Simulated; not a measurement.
# 2H-WSSe bilayer, like faces together from above and from the side

2H-WSSe bilayer, like faces together; a = 3.220 Å in the plane. This is the relaxed structure, by PBE with D3(BJ) dispersion.

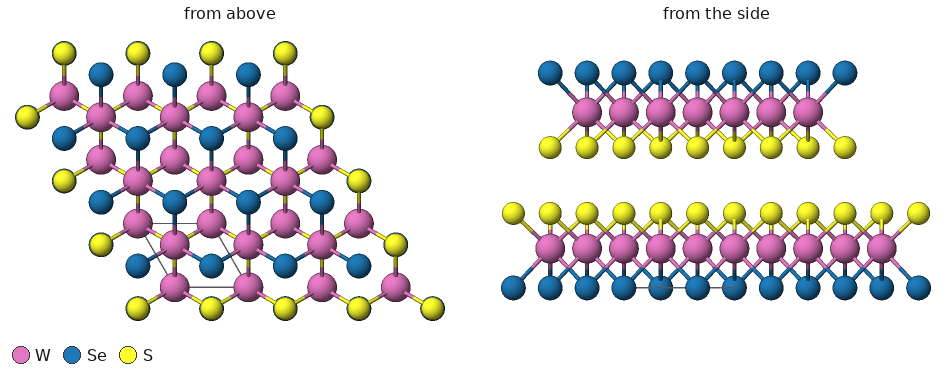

Two layers lie on one another. The gap between them, from the highest nuclei of one to the lowest of the next, measures 2.88 Å, and no bonds cross it. The closest atoms on its two sides are 3.43 Å apart. Around each W lie three Se and three S, at the corners of a trigonal prism, 2.41–2.53 Å away. Seen from above, the lower neighbours of W hide right under the upper ones, as in any trigonal prism that stands upright.

Run time: 73 s on 4 threads of Intel Xeon Platinum 8375C at 2.90GHz (Ice Lake), shared host (cell relaxation, PBE-D3(BJ), WSeS, 6 atoms, k-mesh 12×12×1, cutoff 420 eV).
